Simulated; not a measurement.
# WH$_{5}$BrClF: geometry relaxation

The run: geometry relaxation of WH$_{5}$BrClF. Method and program: RKS B3LYP-D4/def2-SVP.

The input holds or restrains some coordinates. It belongs to a series of runs on one base structure; here: pulled along the bonds that form and break, towards end B. Figures and captions count atoms from 1; the log counts them from 0 in places.

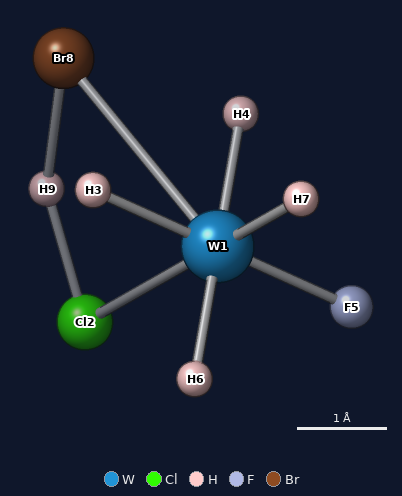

The structure as given in the input (ball-and-stick view, seen at a tilt; atoms are numbered from 1 in the order of the input). Sticks mark near contacts.

Input file:
```yaml
crystal:
  periodic: [false, false, false]
  atoms:
    - { symbol: W, position_ang: [0.0, 0.0, 0.0] }
    - { symbol: Cl, position_ang: [0.0, 0.0, 2.74] }
    - { symbol: H, position_ang: [1.72, 0.0, 0.0] }
    - { symbol: H, position_ang: [0.0, 1.72, 0.0] }
    - { symbol: F, position_ang: [-1.85, 0.0, 0.0] }
    - { symbol: H, position_ang: [0.0, -1.72, 0.0] }
    - { symbol: H, position_ang: [0.0, 0.0, -1.72] }
    - { symbol: Br, position_ang: [1.8861, 1.9648, 0.905] }
    - { symbol: H, position_ang: [1.0602, 1.1044, 2.2512] }
basis:
  gaussian: { orbitals: def2-SVP }
hamiltonian:
  xc: b3lyp
  dispersion: d4
relax:
  f_tol: 0.15
  max_steps: 25
  restrain:
    - { distance: [0, 7], at: 2.57, k: 30.0 }
    - { distance: [8, 1], at: 1.37, k: 30.0 }
    - { distance: [0, 1], at: 3.59, k: 30.0 }
    - { distance: [8, 7], at: 2.75, k: 30.0 }
```

Launch command:
```bash
dft run input.yaml --threads 4 --pin off --max-ram 5120MiB --backend cpu --events-out ev --progress --plain --runs-dir out
```

Output:
```
The last accepted step is kept in [file] (removed where the run ends without a failure and the disk answers)
Engine: dft, aarch64-unknown-linux-gnu
Functional definition: B3LYP
  parameter a0 = 0.2
  parameter ax = 0.72
  parameter ac = 0.81
  exchange = (1 - a0 - ax)*slater_x + ax*b88_x + a0*exact_x
  correlation = (1 - ac)*vwn_rpa_c + ac*lyp_c
1267 factors; integrals over basis functions are off by at most 4.1e-4 eV
mean field evaluation 1: about -87172.3067 eV, gradient 4.0e1 eV
mean field evaluation 2: about -87110.0107 eV, gradient 1.9e2 eV
mean field evaluation 4: about -87175.6993 eV, gradient 1.1e1 eV
mean field evaluation 8: about -87176.0024 eV, gradient 7.2e-1 eV
mean field evaluation 16: about -87176.0052 eV, gradient 2.8e-3 eV
mean field -87176.00524286 eV, -3203.6591026565 hartree, gradient 6.9e-5 eV, S^2 0.000000; 0 other end points of the search recorded, 0 dependent functions left out
the calculation of the forces begins
reference -87176.00555427 eV, -3203.6591141004 hartree; 40, 40 occupied and 81, 81 virtual orbitals, 1267 factors
relax step   1: F+E_penalty+E_count = -87176.42900904 eV  Δ(F+E_penalty+E_count) = +0.000e0 eV  max|allowed force component| = 5.256e0 eV/Å  E_restraint = 26.61025651 eV  max|allowed force component, restraints' pulls added| = 2.382e1 eV/Å  Δτ_max = 0.0000 Å  (38 SCF iters, accepted)
  distance W 0 - Br 7 = 2.8700 Å
  distance H 8 - Cl 1 = 1.6071 Å
  distance W 0 - Cl 1 = 2.7400 Å
  distance H 8 - Br 7 = 1.7985 Å
these checks for a lower state are left out or cut short: starts, cluster_reference, orbital_swaps, neighbouring_geometries, increment
1267 factors; integrals over basis functions are off by at most 4.1e-4 eV
mean field evaluation 32: about -87175.9123 eV, gradient 1.9e-5 eV
mean field -87175.91228043 eV, -3203.6556863500 hartree, gradient 1.9e-5 eV, S^2 0.000000; 0 other end points of the search recorded, 0 dependent functions left out
[... from here on the field's lines of each further geometry are left out, up to the last ...]
relax step   2: F+E_penalty+E_count = -87176.32066597 eV  Δ(F+E_penalty+E_count) = +1.083e-1 eV  max|allowed force component| = 5.582e0 eV/Å  E_restraint = 12.08005752 eV  max|allowed force component, restraints' pulls added| = 1.614e1 eV/Å  Δτ_max = 0.1946 Å  (58 SCF iters, accepted)
relax step   3: F+E_penalty+E_count = -87176.60187105 eV  Δ(F+E_penalty+E_count) = -2.812e-1 eV  max|allowed force component| = 4.148e0 eV/Å  E_restraint = 3.67058415 eV  max|allowed force component, restraints' pulls added| = 1.012e1 eV/Å  Δτ_max = 0.1950 Å  (134 SCF iters, accepted)
relax step   4: F+E_penalty+E_count = -87177.76299370 eV  Δ(F+E_penalty+E_count) = -1.161e0 eV  max|allowed force component| = 1.713e0 eV/Å  E_restraint = 0.26131185 eV  max|allowed force component, restraints' pulls added| = 4.552e0 eV/Å  Δτ_max = 0.1925 Å  (65 SCF iters, accepted)
relax step   5: F+E_penalty+E_count = -87178.98485539 eV  Δ(F+E_penalty+E_count) = -1.222e0 eV  max|allowed force component| = 1.836e0 eV/Å  E_restraint = 0.25633066 eV  max|allowed force component, restraints' pulls added| = 2.947e0 eV/Å  Δτ_max = 0.1903 Å  (43 SCF iters, accepted)
relax step   6: F+E_penalty+E_count = -87179.66363103 eV  Δ(F+E_penalty+E_count) = -6.788e-1 eV  max|allowed force component| = 2.194e0 eV/Å  E_restraint = 0.12918905 eV  max|allowed force component, restraints' pulls added| = 1.966e0 eV/Å  Δτ_max = 0.1948 Å  (39 SCF iters, accepted)
relax step   7: F+E_penalty+E_count = -87180.21801873 eV  Δ(F+E_penalty+E_count) = -5.544e-1 eV  max|allowed force component| = 8.828e-1 eV/Å  E_restraint = 0.09563702 eV  max|allowed force component, restraints' pulls added| = 1.522e0 eV/Å  Δτ_max = 0.1947 Å  (40 SCF iters, accepted)
relax step   8: F+E_penalty+E_count = -87180.48877729 eV  Δ(F+E_penalty+E_count) = -2.708e-1 eV  max|allowed force component| = 7.646e-1 eV/Å  E_restraint = 0.02110235 eV  max|allowed force component, restraints' pulls added| = 6.363e-1 eV/Å  Δτ_max = 0.1980 Å  (40 SCF iters, accepted)
relax step   9: F+E_penalty+E_count = -87180.62266698 eV  Δ(F+E_penalty+E_count) = -1.339e-1 eV  max|allowed force component| = 7.738e-1 eV/Å  E_restraint = 0.01801924 eV  max|allowed force component, restraints' pulls added| = 4.574e-1 eV/Å  Δτ_max = 0.1992 Å  (34 SCF iters, accepted)
relax step  10: F+E_penalty+E_count = -87180.71882075 eV  Δ(F+E_penalty+E_count) = -9.615e-2 eV  max|allowed force component| = 8.131e-1 eV/Å  E_restraint = 0.01624872 eV  max|allowed force component, restraints' pulls added| = 3.627e-1 eV/Å  Δτ_max = 0.2000 Å  (34 SCF iters, accepted)
relax step  11: F+E_penalty+E_count = -87180.80641674 eV  Δ(F+E_penalty+E_count) = -8.760e-2 eV  max|allowed force component| = 7.214e-1 eV/Å  E_restraint = 0.01881193 eV  max|allowed force component, restraints' pulls added| = 2.269e-1 eV/Å  Δτ_max = 0.2000 Å  (39 SCF iters, accepted)
the calculation of the forces begins
reference -87180.44878437 eV, -3203.8223997949 hartree; 40, 40 occupied and 81, 81 virtual orbitals, 1267 factors
relax step  12: F+E_penalty+E_count = -87180.82938110 eV  Δ(F+E_penalty+E_count) = -2.296e-2 eV  max|allowed force component| = 7.284e-1 eV/Å  E_restraint = 0.02232278 eV  max|allowed force component, restraints' pulls added| = 1.091e-1 eV/Å  Δτ_max = 0.2000 Å  (40 SCF iters, accepted)
```

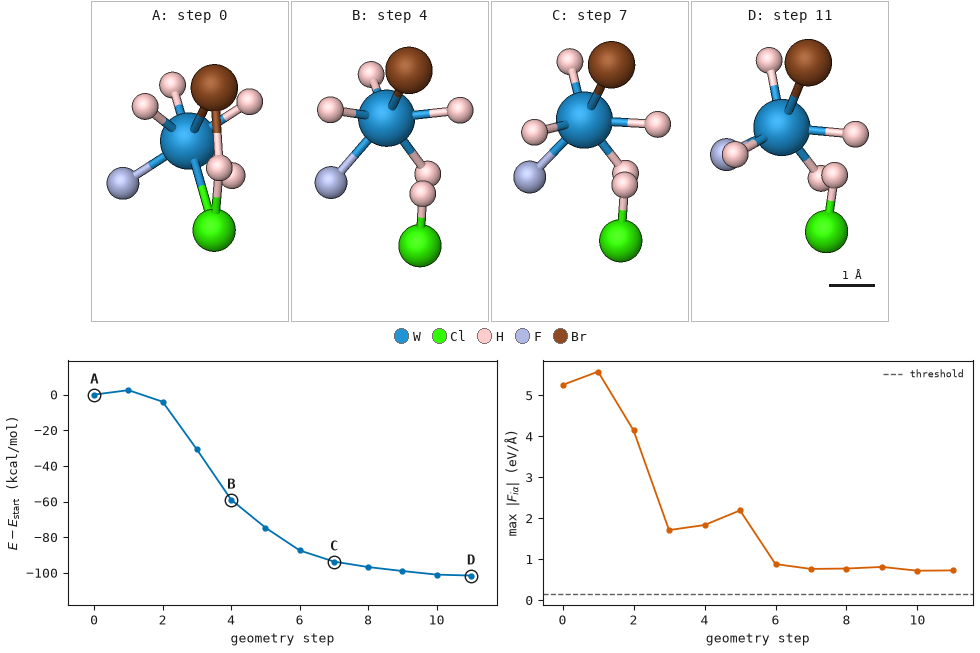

Frames of the restrained relaxation (ball-and-stick view, seen at an oblique angle) above the curves, on which the letters mark them (the first geometry is step 0 here and step 1 in the log).

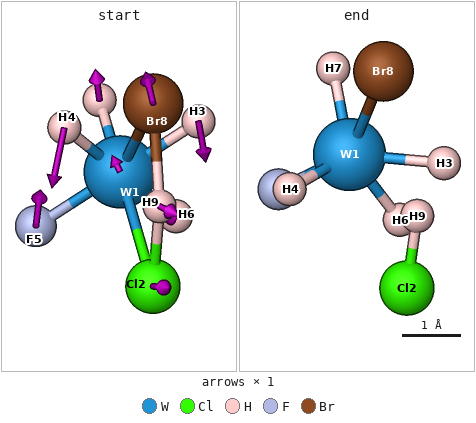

Before (left) and after (right) the restrained relaxation, at one scale (ball-and-stick view, seen at an oblique angle). The pink arrows give the displacements, at true length. The atom that moves furthest after the best rigid fit is H4 (1.10 Å). Largest moves by element: H 1.10 Å, F 0.98 Å, Br 0.81 Å, Cl 0.76 Å, W 0.34 Å. Distances before and after: Br8–H9 1.799 → 2.751 Å, W1–Cl2 2.740 → 3.584 Å, W1–Br8 2.870 → 2.553 Å, Cl2–H9 1.607 → 1.336 Å. Bonds break: W1–Cl2 (2.74 → 3.58 Å). Among the angles that change: H4–W1–H6 180.0° → 115.9°, H3–W1–F5 180.0° → 136.9°, H4–W1–Br8 46.8° → 78.7°. The energy falls by 101.5 kcal/mol in 11 geometry steps. Largest force component: 5.3 eV/Å at the start, 0.73 eV/Å at the end. (Atoms are counted from 1 in the order of the input.)

```
  distance W 0 - Br 7 = 2.5527 Å
  distance H 8 - Cl 1 = 1.3360 Å
  distance W 0 - Cl 1 = 3.5845 Å
  distance H 8 - Br 7 = 2.7511 Å
1267 factors; integrals over basis functions are off by at most 6.8e-4 eV
mean field -87180.44847643 eV, -3203.8223884784 hartree, gradient 1.3e-5 eV, S^2 0.000000; 1 other end points of the search recorded, 0 dependent functions left out
the calculation of the forces begins
reference -87180.44878437 eV, -3203.8223997949 hartree; 40, 40 occupied and 81, 81 virtual orbitals, 1267 factors
Total energy: -87180.82968903 eV, -3203.8363977832 hartree
Atom 0 at     0.038256     0.194069    -0.281437 Å, force     0.289181     0.316509     0.312787 eV/Å
Atom 1 at     0.369454     0.350562     3.284293 Å, force     0.718976     0.530305    -0.626133 eV/Å
Atom 2 at     1.337674    -0.630969     0.400059 Å, force     0.035394     0.009426     0.013077 eV/Å
Atom 3 at    -0.735798     1.343400     0.665732 Å, force    -0.000306     0.036136    -0.007584 eV/Å
Atom 4 at    -1.669931    -0.244160    -0.971188 Å, force     0.013337    -0.006773     0.000138 eV/Å
Atom 5 at    -0.162072    -1.402638     0.194101 Å, force    -0.009938    -0.020344    -0.040669 eV/Å
Atom 6 at     0.400235     0.522005    -1.894553 Å, force     0.042981     0.008166    -0.018860 eV/Å
Atom 7 at     1.923661     1.869975     0.109626 Å, force    -0.361231    -0.324623    -0.118090 eV/Å
Atom 8 at     1.314823     1.066955     2.669567 Å, force    -0.728395    -0.548802     0.485334 eV/Å
Dipole moment:     0.126029     0.018188     0.033343 e Å
```

Trajectory as extended XYZ (Å, eV, eV/Å), 12 frames, from step=1 to step=12:
```
9
Properties=species:S:1:pos:R:3:forces:R:3 step=1 energy=-87176.42901
W     0.0000    0.0000    0.0000   -0.0537   1.6459   5.2563
Cl    0.0000    0.0000    2.7400    0.8200   0.6880  -0.6547
H     1.7200    0.0000    0.0000    0.6839  -1.8525  -0.9301
H     0.0000    1.7200    0.0000   -0.0527   1.5504  -3.2368
F    -1.8500    0.0000    0.0000   -0.9803  -0.3584   0.3248
H     0.0000   -1.7200    0.0000    0.4830  -1.1587  -2.3330
H     0.0000    0.0000   -1.7200    0.3463  -0.0114   0.4377
Br    1.8861    1.9648    0.9050   -0.6356   0.2567   0.8444
H     1.0602    1.1044    2.2512   -0.6109  -0.7599   0.2914
9
Properties=species:S:1:pos:R:3:forces:R:3 step=2 energy=-87176.32067
W     0.0359    0.0601   -0.0900   -0.1872   0.7302   5.5823
Cl    0.0150    0.0140    2.9109    1.3550   1.3470  -1.1420
H     1.7295   -0.0186   -0.0110    0.7958  -2.1484  -0.3479
H    -0.0005    1.7399   -0.0349   -0.4718   2.3241  -3.1641
F    -1.8475   -0.0028    0.0024    0.0514  -0.4996   0.8166
H     0.0055   -1.7263   -0.0251    0.1664  -0.5335  -2.1459
H     0.0038    0.0003   -1.7231    0.3559   0.1272  -0.9455
Br    1.9083    1.9974    0.7571   -0.8773  -0.0114   0.5176
H     0.9663    1.0054    2.3899   -1.1882  -1.3356   0.8290
9
Properties=species:S:1:pos:R:3:forces:R:3 step=3 energy=-87176.60187
W     0.0850    0.1243   -0.1608    0.8242   0.3512   4.1484
Cl    0.0275    0.0231    3.0700    0.6512   0.6284  -0.8593
H     1.7454   -0.0585   -0.0077    0.5698  -2.2758   0.1409
H    -0.0144    1.7868   -0.0861   -1.7701   2.0920  -2.1092
F    -1.8301   -0.0125    0.0228    0.7908  -0.3540   0.9461
H     0.0035   -1.7267   -0.0575   -0.2981   0.2564  -1.2605
H     0.0102    0.0045   -1.7531    0.2986   0.0657  -1.8918
Br    1.9035    2.0108    0.6045   -0.5619  -0.1795   0.2650
H     0.8858    0.9174    2.5441   -0.5043  -0.5844   0.6203
9
Properties=species:S:1:pos:R:3:forces:R:3 step=4 energy=-87177.76299
W     0.1895    0.1977   -0.2429   -0.9866   0.0261  -1.7131
Cl    0.0301    0.0167    3.2405    0.0283  -0.0017  -0.3468
H     1.7843   -0.2008    0.0261    0.1569  -1.4946   0.9458
H    -0.1686    1.8747   -0.1608   -1.5645  -0.2280   1.2493
F    -1.7434   -0.0246    0.0804    1.4714   0.0896   0.2166
H    -0.0376   -1.6795   -0.0931    0.1038   1.2581   0.9858
H     0.0323    0.0110   -1.8562    0.3245   0.1398  -1.3511
Br    1.8827    2.0080    0.4802    0.3725   0.1033  -0.1643
H     0.8470    0.8659    2.7020    0.0935   0.1074   0.1777
9
Properties=species:S:1:pos:R:3:forces:R:3 step=5 energy=-87178.98486
W     0.2212    0.2359   -0.4033   -1.3490  -0.2377   0.9614
Cl    0.0246    0.0069    3.2447   -0.1728  -0.1869  -0.0618
H     1.7652   -0.3138    0.1060   -0.8717  -0.6421   0.3646
H    -0.3026    1.8610   -0.0263   -0.4259  -1.2895   0.9046
F    -1.6602   -0.0178    0.0877    1.3548   0.0833  -0.4737
H    -0.0292   -1.5831    0.0111    0.5093   1.8364   0.4521
H     0.0563    0.0221   -2.0012    0.2605   0.0656  -1.6746
Br    1.8940    1.9951    0.4002    0.4336   0.0972  -0.4397
H     0.8469    0.8631    2.7573    0.2612   0.2738  -0.0329
9
Properties=species:S:1:pos:R:3:forces:R:3 step=6 energy=-87179.66363
W     0.1724    0.2468   -0.3989    2.1936   0.2329  -0.6390
Cl    0.0412    0.0116    3.2360    0.2740   0.3069  -0.3345
H     1.6548   -0.4646    0.1606   -0.9617   0.1207   0.1460
H    -0.3993    1.8090    0.0541   -0.1273  -0.9194   0.9662
F    -1.5921   -0.0319    0.0686   -1.6805  -0.4359   0.0438
H     0.0457   -1.4344    0.0561    0.1087   0.8645   0.6283
H     0.1277    0.0750   -2.0618    0.1308   0.1421  -0.6455
Br    1.9020    1.9786    0.3573    0.2521  -0.0972  -0.4017
H     0.8639    0.8791    2.7042   -0.1896  -0.2146   0.2364
9
Properties=species:S:1:pos:R:3:forces:R:3 step=7 energy=-87180.21802
W     0.1768    0.2603   -0.4128    0.7483  -0.0644  -0.0024
Cl    0.0572    0.0345    3.1947    0.3861   0.4243  -0.4211
H     1.5569   -0.5205    0.2114   -0.4080   0.3173  -0.0120
H    -0.4381    1.7167    0.2210    0.0762  -0.7659   0.4421
F    -1.6267   -0.0978   -0.0292   -0.8828  -0.1132  -0.3680
H     0.0676   -1.3219    0.1623    0.0899   0.3544   0.3415
H     0.1901    0.1440   -2.1224    0.0704   0.2332   0.0519
Br    1.9368    1.9591    0.2923    0.2208  -0.0549  -0.3414
H     0.8956    0.8948    2.6587   -0.3010  -0.3308   0.3095
9
Properties=species:S:1:pos:R:3:forces:R:3 step=8 energy=-87180.48878
W     0.1626    0.2364   -0.3882   -0.3839   0.7646  -0.2373
Cl    0.0873    0.0832    3.1866    0.6896   0.6853  -0.6940
H     1.5090   -0.5327    0.2411    0.0445   0.0806   0.0899
H    -0.4804    1.5956    0.3587    0.1297  -0.3685   0.2262
F    -1.7072   -0.1394   -0.2053    0.3279  -0.0304  -0.4335
H     0.0694   -1.2608    0.2676   -0.1159  -0.4092   0.3025
H     0.2446    0.2467   -2.1269    0.0063   0.0934   0.5244
Br    1.9749    1.9332    0.2477   -0.0920  -0.2208  -0.3267
H     0.9561    0.9070    2.5948   -0.6063  -0.5951   0.5484
9
Properties=species:S:1:pos:R:3:forces:R:3 step=9 energy=-87180.62267
W     0.1385    0.2404   -0.3756   -0.1765   0.2732   0.3495
Cl    0.1305    0.1291    3.2118    0.7559   0.7199  -0.7738
H     1.4832   -0.5284    0.2730   -0.0310   0.0471  -0.0252
H    -0.5028    1.5367    0.4649   -0.0327  -0.1472   0.0225
F    -1.7284   -0.1929   -0.3959    0.4409   0.1619  -0.2566
H     0.0316   -1.2536    0.3032   -0.0932  -0.3668   0.0803
H     0.2626    0.3067   -2.0899    0.0061   0.1025   0.2839
Br    1.9921    1.9059    0.1981   -0.1839  -0.1457  -0.3020
H     1.0090    0.9254    2.5865   -0.6857  -0.6450   0.6212
9
Properties=species:S:1:pos:R:3:forces:R:3 step=10 energy=-87180.71882
W     0.1057    0.2129   -0.3685   -0.0314   0.3410   0.4970
Cl    0.2203    0.2080    3.2165    0.8131   0.7330  -0.6591
H     1.4250   -0.5786    0.3096   -0.0148   0.0621  -0.0050
H    -0.5695    1.4626    0.5194   -0.0345  -0.1325  -0.0233
F    -1.7448   -0.2150   -0.5815    0.3627   0.1381  -0.1487
H    -0.0439   -1.3181    0.2468   -0.0610  -0.2446  -0.0179
H     0.3260    0.3854   -2.0547   -0.0203   0.0354   0.1672
Br    1.9474    1.8909    0.1975   -0.2075  -0.2140  -0.2973
H     1.1501    1.0210    2.6911   -0.8063  -0.7187   0.4871
9
Properties=species:S:1:pos:R:3:forces:R:3 step=11 energy=-87180.80642
W     0.0774    0.1922   -0.3104    0.1482   0.3896   0.1369
Cl    0.3181    0.2938    3.2634    0.7214   0.6687  -0.6821
H     1.3642   -0.6266    0.3957    0.0470   0.0325   0.0216
H    -0.6585    1.3625    0.6346    0.0161  -0.0022   0.0275
F    -1.7214   -0.2149   -0.7801    0.2249   0.0517  -0.0465
H    -0.1049   -1.4000    0.1579   -0.0348  -0.1072   0.0027
H     0.3830    0.5007   -1.9550   -0.0414  -0.0291   0.1483
Br    1.9578    1.8660    0.1180   -0.3672  -0.3297  -0.1486
H     1.2006    1.0956    2.6523   -0.7143  -0.6743   0.5402
9
Properties=species:S:1:pos:R:3:forces:R:3 step=12 energy=-87180.82938
W     0.0383    0.1941   -0.2814    0.2892   0.3165   0.3128
Cl    0.3695    0.3506    3.2843    0.7190   0.5303  -0.6261
H     1.3377   -0.6310    0.4001    0.0354   0.0094   0.0131
H    -0.7358    1.3434    0.6657   -0.0003   0.0361  -0.0076
F    -1.6699   -0.2442   -0.9712    0.0133  -0.0068   0.0001
H    -0.1621   -1.4026    0.1941   -0.0099  -0.0203  -0.0407
H     0.4002    0.5220   -1.8946    0.0430   0.0082  -0.0189
Br    1.9237    1.8700    0.1096   -0.3612  -0.3246  -0.1181
H     1.3148    1.0670    2.6696   -0.7284  -0.5488   0.4853
```

Summary:

```tsv
quantity	value
outcome	converged under the restraints of the input
total energy	−87180.8297 eV
mean-field energy	−87180.4488 eV
largest force (length of the vector) at the end, held atoms and coordinates included	1.091 eV/Å
hardware	4 threads of Arm Neoverse V2, 24 GiB of memory available, shared host
wall time	45 s (CPU time 2.8 min)
peak memory	0.34 GiB
```
